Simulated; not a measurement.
# Geometry relaxation, with input and output: Sr$_{2}$OsH$_{6}$ (part 1 of 2)

System: Sr$_{2}$OsH$_{6}$ (9 atoms in the cell).
Method: DFT, r2SCAN+rVV10, plane waves, PAW, no spin polarisation.

The structure was built on a prototype by a generator; it need not be a known phase. The geometry comes from this level: PBEsol. Figures and captions count atoms from 1; the log counts them from 0 in places.

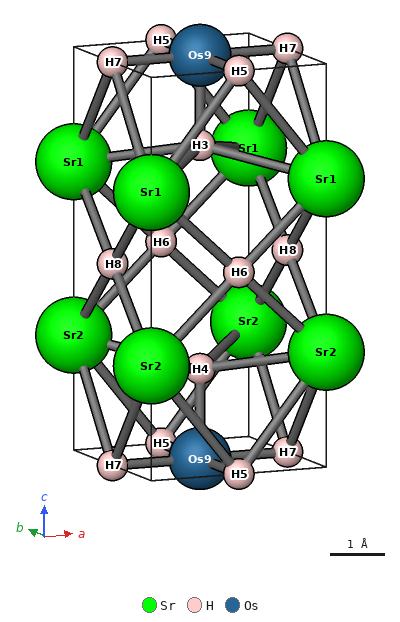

The input geometry (ball-and-stick view of the cell of the calculation, seen slightly off an axis; atoms are numbered from 1 in the order of the input).

### Input
```yaml
crystal:
  lattice:
    - [3.5963837539, 0.0, 0.0]
    - [0.0, 3.5963837539, 0.0]
    - [0.0, 0.0, 7.7011400006]
  atoms:
    - { symbol: Sr, position: [0.0, 0.0, 0.7150273472] }
    - { symbol: Sr, position: [0.0, 0.0, 0.2849726528] }
    - { symbol: H, position: [0.5, 0.5, 0.7770459122] }
    - { symbol: H, position: [0.5, 0.5, 0.2229540878] }
    - { symbol: H, position: [0.5, 0.0, 0.0] }
    - { symbol: H, position: [0.5, 0.0, 0.5] }
    - { symbol: H, position: [0.0, 0.5, 0.0] }
    - { symbol: H, position: [0.0, 0.5, 0.5] }
    - { symbol: Os, position: [0.5, 0.5, 0.0] }
kpoints:
  mp_grid: { grid: [6, 6, 4] }
hamiltonian:
  xc: r2scan
  dispersion: rvv10
scf:
  occupations: { method: fermi_dirac, width: 0.03 }
relax:
  f_tol: 0.01
  cell: {}
  max_steps: 120
```

Launch command:
```bash
dft run input.yaml --threads 4 --pin off --max-ram 4608MiB --backend cpu --events-out ev --progress --plain --runs-dir out
```

### What the program printed
```
Engine: dft, aarch64-unknown-linux-gnu
Pseudopotentials: kind: paw
Pseudopotential: Sr, paw, valence charge 10, recommended cutoff 500 eV (meta_gga), Sr.paw
Pseudopotential: H, paw, valence charge 1, recommended cutoff 500 eV (meta_gga), H.paw
Pseudopotential: Os, paw, valence charge 16, recommended cutoff 500 eV (meta_gga), Os.paw
Functional definition: r2SCAN+rVV10
  parameter k0 = 0.174
  parameter k1 = 0.065
  parameter a1 = 4.9479
  exchange = r2scan_x(k0 = k0, k1 = k1, a1 = a1)
  correlation = r2scan_c + rvv10(11.95, 0.0093)
Crystal: 9 atoms, lattice volume = 99.606 Å³
Basis set: ecut = 500 eV, 2573 PW (Γ), exchange–correlation on 120×120×256 points (64 copies of the dense FFT grid, shifted against one another)
Bands: 30, of which v1, the nominal top of the filled ones, is band 21 counted from 1 (20 counted from 0)
Symmetry: 16 space group operations
Space group: P4/mmm (ITA 123), of the structure as read, at distance tolerance 4.6e-5 Å
k-points: 30 of 144
Non-local potential: Sr, projectors of the file, l = 0: 3, l = 1: 2, l = 2: 2
Non-local potential: H, projectors of the file, l = 0: 2, l = 1: 1
Non-local potential: Os, projectors of the file, l = 0: 3, l = 1: 2, l = 2: 2, l = 3: 1
PAW form: soft (Blöchl's): semilocal exchange-correlation on the pseudo side does not see the compensation charge
rVV10 density: all electrons in the spheres
PAW frozen core: Sr, regenerated for the run's functional (the file was generated under x = pbe(κ = 0.804, μ = 0.2195149727645171), c = pbe(β = 0.06672455060314922))
PAW frozen core: Os, regenerated for the run's functional (the file was generated under x = pbe(κ = 0.804, μ = 0.2195149727645171), c = pbe(β = 0.06672455060314922))
PAW one-centre angular grid: Sr, 302 points (default); XC on 160 Gauss nodes
PAW one-centre angular grid: H, 302 points (default); XC on 160 Gauss nodes
PAW one-centre angular grid: Os, 590 points (default); XC on 160 Gauss nodes
Initial density: superposition of atomic densities (neutral atoms: chi_scale 0, normalization atom), corrected by the library's trained network
Initial wavefunctions: pseudopotential atomic-orbital guess
Functional: x = r2scan, c = r2scan + rvv10(b = 11.95, C = 0.0093); τ floored in thin density (d = 2e-4 eV/Å³)
SCF iter   1: F=—  HF=-18600.937485 eV  |F-HF|=—  |Δ(HF+E_count)|=         —  Δρ=1.70e-2  dr2=2.84e-1  dr2_τ=1.56e-1  ethr=1.77e-3  ⟨swp⟩=8.1  Hψ=5225  notcnv=0  defer=7
preconditioner: auto → none  [insulator: Δε(μ)=0.151 eV  Ē_g=13.834 eV  σ=0.030 eV  W_gap=0.85  n_scr=16 (ndim 8)  ℏωp=20.4 eV  f_vac=0.000  D(μ)=0.26/eV (n_scr^D=0)  ε∞_Penn≈3.2]
SCF iter   2: F=—  HF=-18601.075594 eV  |F-HF|=—  |Δ(HF+E_count)|=   1.38e-1  Δρ=1.52e-2  dr2=1.06e0  dr2_τ=2.94e-2  ethr=6.76e-4  ⟨swp⟩=3.4  Hψ=1778  notcnv=0  defer=87  recentre
SCF iter   3: F=—  HF=-18601.068315 eV  |F-HF|=—  |Δ(HF+E_count)|=   7.28e-3  Δρ=1.32e-2  dr2=2.32e-1  dr2_τ=8.90e-3  ethr=6.76e-4  ⟨swp⟩=3.3  Hψ=1559  notcnv=0  defer=90
SCF iter   4: F=—  HF=-18601.038993 eV  |F-HF|=—  |Δ(HF+E_count)|=   2.93e-2  Δρ=7.98e-3  dr2=8.87e-2  dr2_τ=1.33e-3  ethr=5.53e-4  ⟨swp⟩=2.5  Hψ=1254  notcnv=0  defer=72
automatic band count: iteration 4 solves 29 bands in place of 30: the levels show a gap, and the empty bands left out lie too high to hold charge; the band table lists the bands solved (type scf.n_extra_bands for more)
SCF iter   5: F=—  HF=-18601.033455 eV  |F-HF|=—  |Δ(HF+E_count)|=   5.54e-3  Δρ=2.29e-3  dr2=1.65e-2  dr2_τ=7.86e-4  ethr=2.11e-4  ⟨swp⟩=3.0  Hψ=1294  notcnv=0  defer=75
SCF iter   6: F=—  HF=-18601.031486 eV  |F-HF|=—  |Δ(HF+E_count)|=   1.97e-3  Δρ=1.15e-3  dr2=5.04e-3  dr2_τ=4.16e-5  ethr=3.93e-5  ⟨swp⟩=1.1  Hψ=1057  notcnv=0  defer=44
automatic band count: iteration 6 solves 28 bands in place of 29: the levels show a gap, and the empty bands left out lie too high to hold charge; the band table lists the bands solved (type scf.n_extra_bands for more)
SCF iter   7: F=—  HF=-18601.030809 eV  |F-HF|=—  |Δ(HF+E_count)|=   6.77e-4  Δρ=5.77e-4  dr2=1.36e-3  dr2_τ=2.28e-5  ethr=1.20e-5  ⟨swp⟩=1.0  Hψ=787  notcnv=0  defer=44
SCF iter   8: F=—  HF=-18601.030613 eV  |F-HF|=—  |Δ(HF+E_count)|=   1.97e-4  Δρ=1.45e-4  dr2=9.68e-5  dr2_τ=1.03e-6  ethr=3.23e-6  ⟨swp⟩=5.1  Hψ=2337  notcnv=0  defer=88
automatic band count: iteration 8 solves 30 bands in place of 28: the levels no longer show a gap clear of their residuals, so the SCF keeps every band
SCF iter   9: F=—  HF=-18601.030602 eV  |F-HF|=—  |Δ(HF+E_count)|=   1.04e-5  Δρ=4.54e-5  dr2=7.48e-6  dr2_τ=1.86e-7  ethr=2.30e-7  ⟨swp⟩=1.3  Hψ=1149  notcnv=0  defer=88
SCF iter  10: F=-18601.030602 eV  HF=-18601.030602 eV  |F-HF|=3.58e-8  |Δ(HF+E_count)|=   8.19e-7  Δρ=6.05e-6  dr2=4.98e-8  dr2_τ=5.08e-9  ethr=2.38e-10  ⟨swp⟩=5.0  Hψ=3855  notcnv=0
SCF 1 converged in 10 iterations: F = -18601.030602 eV  dr2 = 4.98e-8
  greatest PAW one-centre occupation: 1.000 electrons in one spin orbital (limit 2), on the Os atom at site 8 (counted from 0), in its partial waves of l = 0
relax step   1: F+E_penalty+E_count = -18601.03060156 eV  Δ(F+E_penalty+E_count) = +0.000e0 eV  max|allowed force component| = 2.856e-1 eV/Å  Δτ_max = 0.0000 Å  P = +1.020 GPa  Ω = 99.606 Å³  (10 SCF iters, dr2 threshold 1.00e-7 eV, accepted)
Crystal: 9 atoms, lattice volume = 103.254 Å³
Basis set: ecut = 500 eV, 2637 PW (Γ), exchange–correlation on 120×120×256 points (64 copies of the dense FFT grid, shifted against one another)
rVV10 density: all electrons in the spheres
Initial density: handed on by an earlier stage of this run
Initial wavefunctions: those handed on with the density
iter 1 solved again at ethr=3.80e-4 eV; its pass at ethr=3.10e-3 eV (dr2=1.59e-1 eV) is discarded
SCF iter   1: F=—  HF=-18600.249872 eV  |F-HF|=—  |Δ(HF+E_count)|=         —  Δρ=1.17e-2  dr2=1.60e-1  dr2_τ=2.70e0  ethr=3.80e-4  ⟨swp⟩=1.9  Hψ=6112  notcnv=0
preconditioner: auto → none  [insulator: Δε(μ)=0.318 eV  Ē_g=13.622 eV  σ=0.030 eV  W_gap=0.99  n_scr=16 (ndim 8)  ℏωp=20.0 eV  f_vac=0.000  D(μ)=0.02/eV (n_scr^D=0)  ε∞_Penn≈3.2]
SCF iter   2: F=—  HF=-18600.711262 eV  |F-HF|=—  |Δ(HF+E_count)|=   4.61e-1  Δρ=5.62e-3  dr2=2.32e-2  dr2_τ=7.54e-3  ethr=3.80e-4  ⟨swp⟩=4.1  Hψ=2112  notcnv=0
SCF iter   3: F=—  HF=-18600.708060 eV  |F-HF|=—  |Δ(HF+E_count)|=   3.20e-3  Δρ=2.97e-3  dr2=3.75e-3  dr2_τ=4.61e-4  ethr=5.52e-5  ⟨swp⟩=3.4  Hψ=1762  notcnv=0  defer=84
SCF iter   4: F=—  HF=-18600.710311 eV  |F-HF|=—  |Δ(HF+E_count)|=   2.25e-3  Δρ=1.18e-3  dr2=3.05e-3  dr2_τ=4.35e-4  ethr=8.93e-6  ⟨swp⟩=2.0  Hψ=1453  notcnv=0  defer=84
SCF iter   5: F=—  HF=-18600.709746 eV  |F-HF|=—  |Δ(HF+E_count)|=   5.66e-4  Δρ=3.61e-4  dr2=1.48e-4  dr2_τ=2.89e-5  ethr=7.25e-6  ⟨swp⟩=2.0  Hψ=1085  notcnv=0  defer=84
SCF iter   6: F=—  HF=-18600.709724 eV  |F-HF|=—  |Δ(HF+E_count)|=   2.18e-5  Δρ=1.04e-4  dr2=9.25e-6  dr2_τ=7.66e-7  ethr=3.51e-7  ⟨swp⟩=2.0  Hψ=1263  notcnv=0  defer=84
SCF iter   7: F=-18600.709727 eV  HF=-18600.709727 eV  |F-HF|=1.06e-7  |Δ(HF+E_count)|=   3.40e-6  Δρ=1.76e-5  dr2=1.60e-7  dr2_τ=3.36e-8  ethr=2.14e-9  ⟨swp⟩=4.0  Hψ=3885  notcnv=0
SCF 2 converged in 7 iterations: F = -18600.709727 eV  dr2 = 1.60e-7
relax step   2: F+E_penalty+E_count = -18600.70972723 eV  Δ(F+E_penalty+E_count) = +3.209e-1 eV  max|allowed force component| = 2.087e0 eV/Å  Δτ_max = 0.1950 Å  P = -0.967 GPa  Ω = 103.254 Å³  energy of the carried Pulay correction = -1.157e-3 eV  (7 SCF iters, dr2 threshold 9.00e-7 eV, rejected (line search))
Crystal: 9 atoms, lattice volume = 100.745 Å³
Basis set: ecut = 500 eV, 2589 PW (Γ), exchange–correlation on 120×120×256 points (64 copies of the dense FFT grid, shifted against one another)
rVV10 density: all electrons in the spheres
iter 1 solved again at ethr=3.02e-4 eV; its pass at ethr=3.10e-3 eV (dr2=1.27e-1 eV) is discarded
SCF iter   1: F=—  HF=-18601.009803 eV  |F-HF|=—  |Δ(HF+E_count)|=         —  Δρ=1.06e-2  dr2=1.36e-1  dr2_τ=2.01e0  ethr=3.02e-4  ⟨swp⟩=1.4  Hψ=4902  notcnv=0
automatic band count: iteration 1 solves 25 bands in place of 30: the levels show a gap, and the empty bands left out lie too high to hold charge; the band table lists the bands solved (type scf.n_extra_bands for more)
preconditioner: auto → Kerker (q_TF=auto, 2.358 Å⁻¹)  [metal: Δε(μ)=0.040 eV  Ē_g=12.128 eV  σ=0.030 eV  W_gap=0.31  n_scr=16 (ndim 8)  ℏωp=20.3 eV  f_vac=0.000  D(μ)=0.79/eV (n_scr^D=2)]
SCF iter   2: F=—  HF=-18601.048280 eV  |F-HF|=—  |Δ(HF+E_count)|=   3.85e-2  Δρ=5.96e-3  dr2=3.88e-2  dr2_τ=3.31e-3  ethr=3.02e-4  ⟨swp⟩=7.3  Hψ=4031  notcnv=0  defer=65
automatic band count: iteration 2 solves 30 bands in place of 25: the levels no longer show a gap clear of their residuals, so the SCF keeps every band
SCF iter   3: F=—  HF=-18601.045838 eV  |F-HF|=—  |Δ(HF+E_count)|=   2.44e-3  Δρ=2.32e-3  dr2=8.09e-3  dr2_τ=2.08e-3  ethr=9.23e-5  ⟨swp⟩=2.6  Hψ=1357  notcnv=0  defer=85
SCF iter   4: F=—  HF=-18601.044916 eV  |F-HF|=—  |Δ(HF+E_count)|=   9.21e-4  Δρ=8.04e-4  dr2=1.23e-3  dr2_τ=8.67e-5  ethr=1.93e-5  ⟨swp⟩=2.0  Hψ=1111  notcnv=0  defer=85
SCF iter   5: F=—  HF=-18601.044929 eV  |F-HF|=—  |Δ(HF+E_count)|=   1.31e-5  Δρ=4.09e-4  dr2=2.05e-4  dr2_τ=1.47e-5  ethr=2.94e-6  ⟨swp⟩=2.2  Hψ=1199  notcnv=0  defer=85
SCF iter   6: F=—  HF=-18601.044945 eV  |F-HF|=—  |Δ(HF+E_count)|=   1.52e-5  Δρ=9.83e-5  dr2=2.52e-5  dr2_τ=2.34e-6  ethr=4.87e-7  ⟨swp⟩=2.0  Hψ=1238  notcnv=0  defer=85
SCF iter   7: F=—  HF=-18601.044953 eV  |F-HF|=—  |Δ(HF+E_count)|=   7.85e-6  Δρ=2.89e-5  dr2=1.90e-6  dr2_τ=1.16e-7  ethr=6.01e-8  ⟨swp⟩=2.4  Hψ=1132  notcnv=0  defer=85
SCF iter   8: F=—  HF=-18601.044945 eV  |F-HF|=—  |Δ(HF+E_count)|=   7.41e-6  Δρ=8.59e-6  dr2=2.16e-7  dr2_τ=8.15e-9  ethr=4.52e-9  ⟨swp⟩=2.0  Hψ=1231  notcnv=0  defer=85
SCF iter   9: F=—  HF=-18601.044945 eV  |F-HF|=—  |Δ(HF+E_count)|=   1.48e-8  Δρ=3.35e-6  dr2=3.47e-8  dr2_τ=6.70e-10  ethr=5.13e-10  ⟨swp⟩=2.2  Hψ=1028  notcnv=0  defer=85
SCF iter  10: F=—  HF=-18601.044945 eV  |F-HF|=—  |Δ(HF+E_count)|=   4.37e-9  Δρ=1.18e-6  dr2=4.18e-9  dr2_τ=1.51e-10  ethr=8.27e-11  ⟨swp⟩=2.2  Hψ=1198  notcnv=0  defer=85
SCF iter  11: F=—  HF=-18601.044945 eV  |F-HF|=—  |Δ(HF+E_count)|=  1.13e-10  Δρ=2.53e-7  dr2=1.49e-10  dr2_τ=4.43e-12  ethr=9.95e-12  ⟨swp⟩=2.1  Hψ=1063  notcnv=0  defer=85
SCF iter  12: F=-18601.044945 eV  HF=-18601.044945 eV  |F-HF|=3.27e-11  |Δ(HF+E_count)|=  2.91e-11  Δρ=8.52e-8  dr2=2.36e-11  dr2_τ=1.28e-12  ethr=1.00e-12  ⟨swp⟩=5.0  Hψ=3151  notcnv=0
SCF 3 converged in 12 iterations: F = -18601.044945 eV  dr2 = 2.36e-11
relax step   3: F+E_penalty+E_count = -18601.04494516 eV  Δ(F+E_penalty+E_count) = -1.434e-2 eV  max|allowed force component| = 7.219e-2 eV/Å  Δτ_max = 0.0257 Å  P = +0.204 GPa  Ω = 100.745 Å³  energy of the carried Pulay correction = -3.656e-4 eV  (12 SCF iters, accepted)
Crystal: 9 atoms, lattice volume = 100.850 Å³
rVV10 density: all electrons in the spheres
iter 1 solved again at ethr=2.19e-6 eV; its pass at ethr=3.10e-3 eV (dr2=9.21e-4 eV) is discarded
SCF iter   1: F=—  HF=-18601.044253 eV  |F-HF|=—  |Δ(HF+E_count)|=         —  Δρ=9.05e-4  dr2=9.81e-4  dr2_τ=2.72e-3  ethr=2.19e-6  ⟨swp⟩=3.1  Hψ=4547  notcnv=0
preconditioner: auto → none  [insulator: Δε(μ)=0.072 eV  Ē_g=13.844 eV  σ=0.030 eV  W_gap=0.52  n_scr=16 (ndim 8)  ℏωp=20.3 eV  f_vac=0.000  D(μ)=0.48/eV (n_scr^D=2)  ε∞_Penn≈3.1]
SCF iter   2: F=—  HF=-18601.045453 eV  |F-HF|=—  |Δ(HF+E_count)|=   1.20e-3  Δρ=7.13e-4  dr2=1.94e-3  dr2_τ=8.70e-5  ethr=2.19e-6  ⟨swp⟩=2.0  Hψ=1562  notcnv=0
SCF iter   3: F=—  HF=-18601.045235 eV  |F-HF|=—  |Δ(HF+E_count)|=   2.18e-4  Δρ=4.36e-4  dr2=2.89e-4  dr2_τ=3.93e-5  ethr=2.19e-6  ⟨swp⟩=2.1  Hψ=1143  notcnv=0
SCF iter   4: F=—  HF=-18601.045200 eV  |F-HF|=—  |Δ(HF+E_count)|=   3.48e-5  Δρ=1.81e-4  dr2=2.63e-5  dr2_τ=1.43e-6  ethr=6.87e-7  ⟨swp⟩=1.3  Hψ=910  notcnv=0
SCF iter   5: F=—  HF=-18601.045199 eV  |F-HF|=—  |Δ(HF+E_count)|=   7.83e-7  Δρ=3.98e-5  dr2=5.81e-7  dr2_τ=4.58e-8  ethr=6.27e-8  ⟨swp⟩=1.8  Hψ=1101  notcnv=0
SCF iter   6: F=-18601.045199 eV  HF=-18601.045199 eV  |F-HF|=3.02e-10  |Δ(HF+E_count)|=   3.26e-7  Δρ=7.68e-6  dr2=3.32e-8  dr2_τ=9.91e-9  ethr=7.75e-10  ⟨swp⟩=5.2  Hψ=2999  notcnv=0
SCF 4 converged in 6 iterations: F = -18601.045199 eV  dr2 = 3.32e-8
relax step   4: F+E_penalty+E_count = -18601.04519942 eV  Δ(F+E_penalty+E_count) = -2.543e-4 eV  max|allowed force component| = 8.637e-2 eV/Å  Δτ_max = 0.0087 Å  P = +0.294 GPa  Ω = 100.850 Å³  energy of the carried Pulay correction = -3.991e-4 eV  (6 SCF iters, dr2 threshold 3.26e-7 eV, accepted)
Crystal: 9 atoms, lattice volume = 101.056 Å³
rVV10 density: all electrons in the spheres
iter 1 solved again at ethr=3.98e-7 eV; its pass at ethr=3.10e-3 eV (dr2=1.67e-4 eV) is discarded
```

Timing: the r2SCAN+rVV10 relaxation behind this (9 atoms in its input) took 27 s (wall time) on 4 threads of Arm Neoverse V2, with a peak memory of 0.73 GiB. The host was shared with other jobs. The program was a development build.
